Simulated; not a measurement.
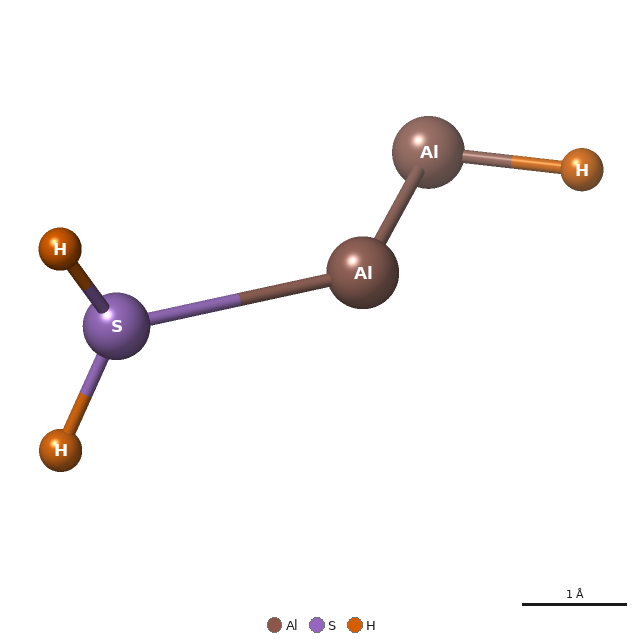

Starting geometry of the run.

Input file:

```yaml
crystal:
  periodic: [false, false, false]
  atoms:
    - {symbol: Al, position_ang: [1.765848, -1.480607, 1.252955]}
    - {symbol: Al, position_ang: [0.108825, -0.065404, 0.967509]}
    - {symbol: S, position_ang: [-0.910580, 0.748884, -1.238198]}
    - {symbol: H, position_ang: [-2.053740, 0.164036, -1.686237]}
    - {symbol: H, position_ang: [-0.525396, 1.956037, -1.732177]}
    - {symbol: H, position_ang: [1.741158, -1.421973, 2.771623]}
basis:
  gaussian: {orbitals: def2-SVP}
magnetization: {spin_polarized: true, initial_magnetization: 1}
hamiltonian: {xc: pbe, dispersion: d4}
relax: {f_tol: 0.03, max_steps: 250}
```

It was started with:

```sh
dft run in.yaml --threads 2 --pin off --events-out ev --progress --plain --max-ram 4352MiB
```

Result (its end):

```
mean field -24056.03138817 eV, -884.0428477515 hartree, gradient 2.0e-5 eV, S^2 0.755202; 8 other end points of the search recorded, 0 dependent functions left out
the calculation of the forces begins
reference -24056.03142758 eV, -884.0428491999 hartree; 23, 22 occupied and 46, 47 virtual orbitals, 765 factors
Total energy: -24056.18360798 eV, -884.0484417264 hartree
Atom 0 at     1.331738    -1.127250     1.413333 Å, force     0.000731     0.003553    -0.002952 eV/Å
Atom 1 at    -0.616228     0.580772     1.328010 Å, force     0.002641     0.002591     0.003352 eV/Å
Atom 2 at    -0.501413     0.408646    -1.419539 Å, force    -0.004079    -0.001285    -0.003592 eV/Å
Atom 3 at    -1.832884     0.239444    -1.681456 Å, force     0.006972    -0.002345    -0.000227 eV/Å
Atom 4 at    -0.590126     1.737140    -1.731892 Å, force    -0.001524    -0.001725     0.004945 eV/Å
Atom 5 at     2.335029    -1.937779     2.427018 Å, force    -0.004741    -0.000789    -0.001526 eV/Å
Dipole moment:    -0.310787     0.241924    -0.796261 e Å
```

Run time: the run behind this (6 atoms in its input) took 22 s of wall time on 2 threads of Arm Neoverse V2. The host was shared, so the time is rough. The program was a development build.
